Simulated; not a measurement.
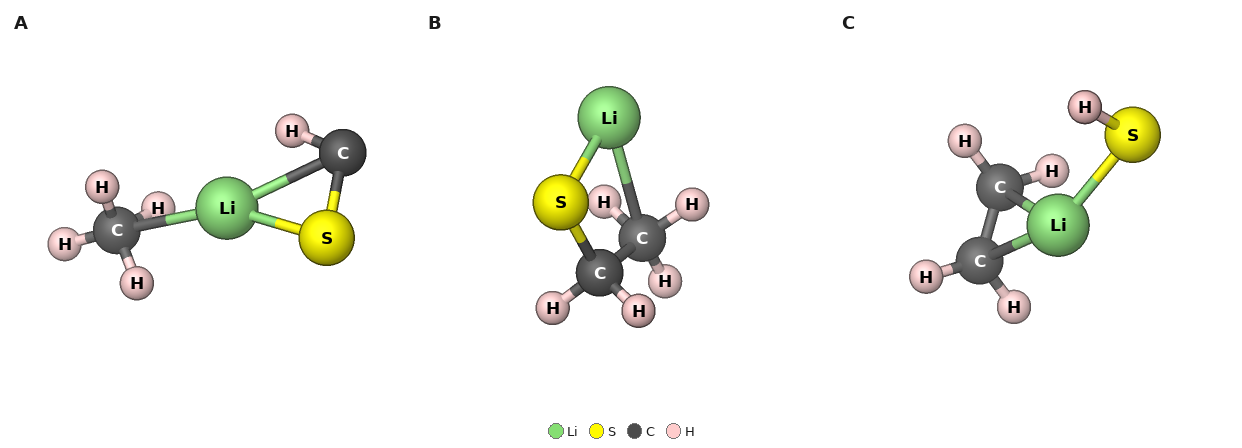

3 stationary structures of one formula. Geometries: PBE0-D4/def2-TZVP. Electronic energies: RHF-CCSD(T) (frozen core)/def2-TZVPP, without zero-point energy. No frequency run is at hand to confirm each as a minimum. Each is one conformer, not always the lowest.

**Which is lowest in energy, and by how much?**

B is lowest; C lies 0.342 eV above it, A lies 2.469 eV above it.

Time and hardware: 3 timed runs behind this (CCSD(T)/def2-TZVPP; inputs of 9 atoms) took 64 to 71 s of wall time each, on 2 threads of Intel Xeon Platinum 8175M. The hosts were shared with other jobs. The program was a development build.
